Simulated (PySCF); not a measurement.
```xyz
10

O    -2.5593   -0.1700    0.6808
Si   -1.1514   -0.6480    0.0580
S     0.3985   -0.9943    1.5067
C     1.6057    0.0299    0.7614
C     1.3790    0.7695   -0.3189
S    -0.1589    0.8263   -1.1513
H    -2.6804    0.5999    1.2344
H    -1.5122   -1.8358   -0.6798
H     2.5558    0.0223    1.2670
H     2.1320    1.4049   -0.7519
```

Geometry: GFN2-xTB.

Method: wB97X-D/def2-SVPD, SCF density, gas phase (PySCF).

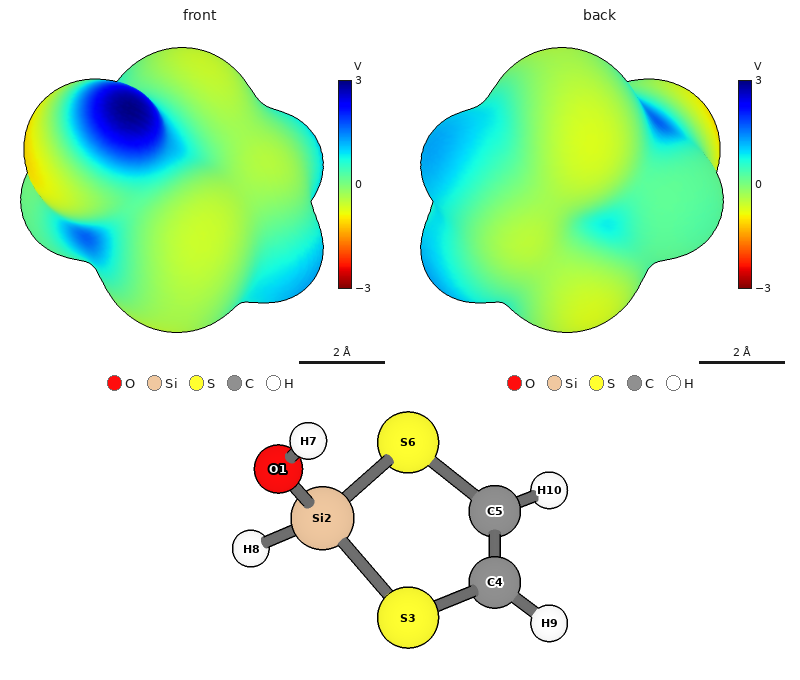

C2H4OS2Si (SMILES O[SiH]1SC=CS1). The molecular electrostatic potential painted on the density surface at 0.002 e/bohr³, seen from the front and from behind; the colour scale runs from red (negative) to blue (positive). The bare structure is drawn below in the same view.

Question: Where is the surface potential most negative and most positive?

Answer: The most negative region (about −1.0 V) lies over O1, the most positive (about +2.9 V) over H7. O1 is a likely acceptor of a hydrogen bond.

Time and hardware: the TDDFT wB97X-D/def2-SVPD run behind this (10 atoms in its input) took 50 s of wall time on one thread of Arm Neoverse N1, with a peak memory of 0.71 GiB. The host was shared with other jobs.
